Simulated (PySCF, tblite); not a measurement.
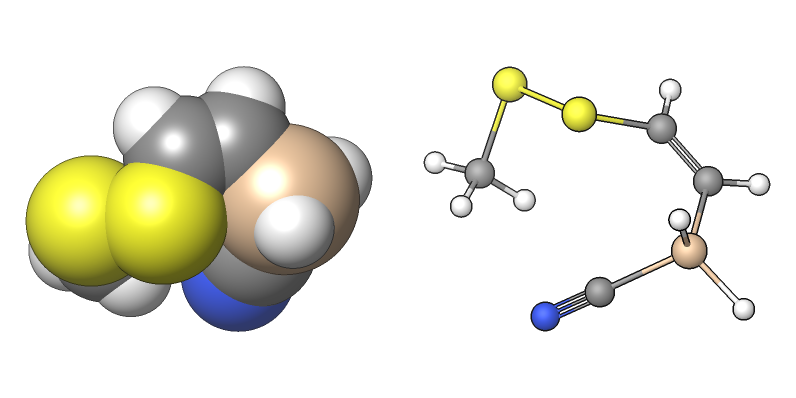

The same structure drawn twice, from different directions. Colours: carbon grey, sulfur yellow, silicon light orange, nitrogen blue, hydrogen white.

Computed geometry: GFN2-xTB optimisation. A GFN2-xTB frequency run at this geometry shows a minimum.

Description:

Formula C4H7NS2Si. Its SMILES string is `CSS/C=C\[SiH2]C#N`. It has no ring. Among its groups: nitrile, alkene, Si–H bond. This geometry has C1 symmetry. Coordination: 1 C tetrahedral; 2 S bent; 2 C trigonal planar; 1 Si tetrahedral; 1 C linear.

More results for the same structure follow; atom numbers are the same in all pictures, views and colours differ.

**Shape**

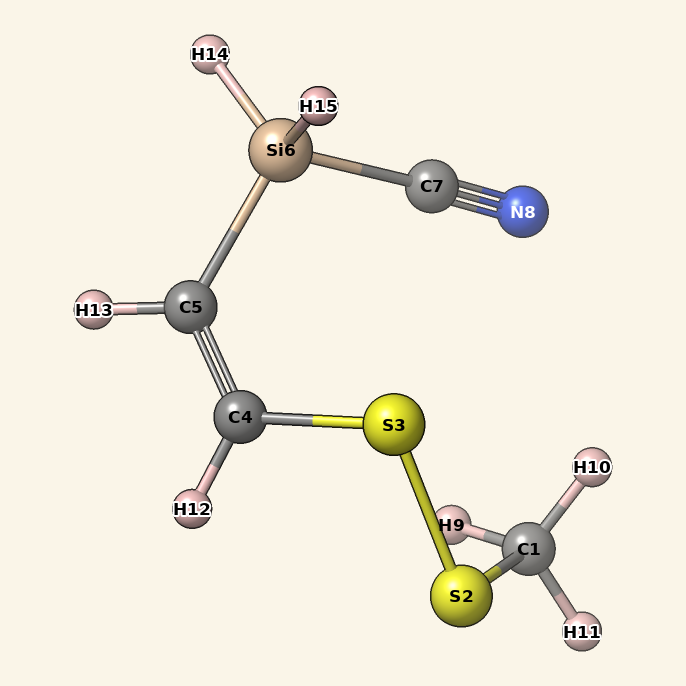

Atoms fade into the background with distance from the viewer. A GFN2-xTB frequency run at this geometry shows a minimum.

Which atoms or bonds are stereogenic?

Double bonds: C4=C5.

Assign CIP descriptors.

C4=C5: Z.

**Bond orders**

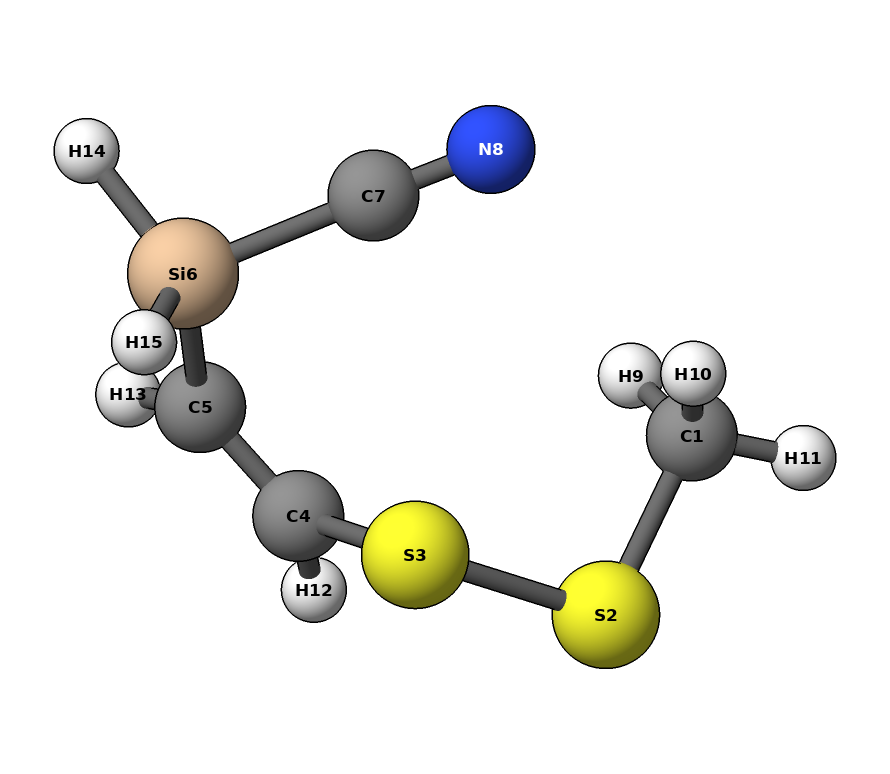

Every bond is drawn as one stick. A GFN2-xTB frequency run at this geometry shows a minimum. Computed with PBE0/pcSseg-1 (PySCF 2.14.0).

Which bond has the lowest Mayer bond order?

Si6–C7, 0.81, at 1.872 Å.

List the Mayer bond orders of C1–S2, C1–H9, C1–H10, C1–H11, S2–S3, S3–C4, C4–C5, C4–H12, C5–Si6, C5–H13, Si6–C7, Si6–H14, Si6–H15, C7–N8.

```json
{"bond": "C1–S2", "Mayer order": "0.96", "length (Å)": "1.823"}
{"bond": "C1–H9", "Mayer order": "0.95", "length (Å)": "1.086"}
{"bond": "C1–H10", "Mayer order": "0.94", "length (Å)": "1.085"}
{"bond": "C1–H11", "Mayer order": "0.95", "length (Å)": "1.085"}
{"bond": "S2–S3", "Mayer order": "1.05", "length (Å)": "2.036"}
{"bond": "S3–C4", "Mayer order": "1.02", "length (Å)": "1.767"}
{"bond": "C4–C5", "Mayer order": "1.86", "length (Å)": "1.328"}
{"bond": "C4–H12", "Mayer order": "0.93", "length (Å)": "1.081"}
{"bond": "C5–Si6", "Mayer order": "0.91", "length (Å)": "1.881"}
{"bond": "C5–H13", "Mayer order": "0.94", "length (Å)": "1.082"}
{"bond": "Si6–C7", "Mayer order": "0.81", "length (Å)": "1.872"}
{"bond": "Si6–H14", "Mayer order": "0.95", "length (Å)": "1.464"}
{"bond": "Si6–H15", "Mayer order": "0.95", "length (Å)": "1.462"}
{"bond": "C7–N8", "Mayer order": "2.91", "length (Å)": "1.146"}
```

**Electronic properties**

A GFN2-xTB frequency run at this geometry shows a minimum. Properties computed with PBE0/pcSseg-1, gas phase (PySCF 2.14.0).

Estimate the LUMO energy (Kohn–Sham orbital).

−1.53 eV.

Estimate the dipole moment.

2.90 D.

Give the HOMO energy (Kohn–Sham orbital) at this level.

−7.10 eV.

**Charges**

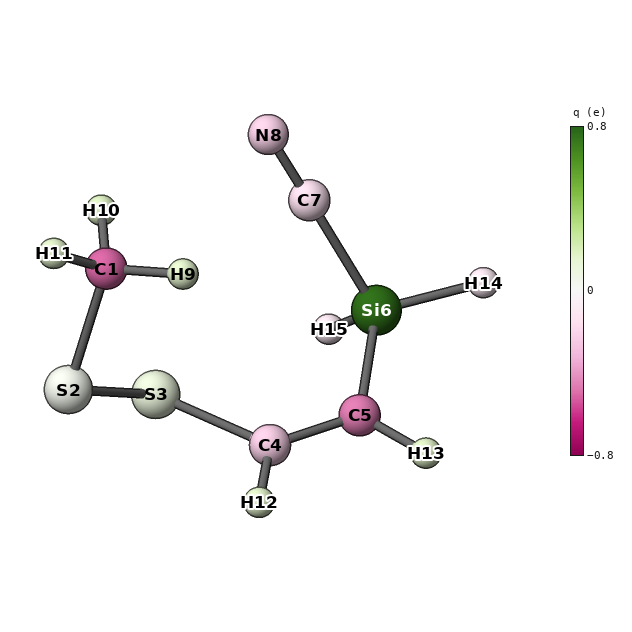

Atoms are coloured by their IAO charges. A GFN2-xTB frequency run at this geometry shows a minimum. Properties computed with PBE0/pcSseg-1, gas phase (PySCF 2.14.0).

Which atom carries the highest charge (most positive or least negative)?

Si6 (0.75 e).

And the lowest?

C1 (−0.51 e).

List the IAO charges.

```tsv
atom	value (e)
C1	−0.51
S2	0.04
S3	0.10
C4	−0.22
C5	−0.46
Si6	0.75
C7	−0.15
N8	−0.21
H9	0.16
H10	0.18
H11	0.17
H12	0.17
H13	0.17
H14	−0.10
H15	−0.10
```

The geometry is semi-empirical. Around Si such bond lengths and angles can be off by a tenth of an ångström or more and by several degrees, and values that hang on the shape move with them.

Wall-clock, with 15 atoms in the input: PBE0/pcSseg-1 NMR shielding in PySCF, 2.1 min, on one thread of Intel Xeon at 2.5 GHz. The hosts were shared with other jobs, which can slow a run.
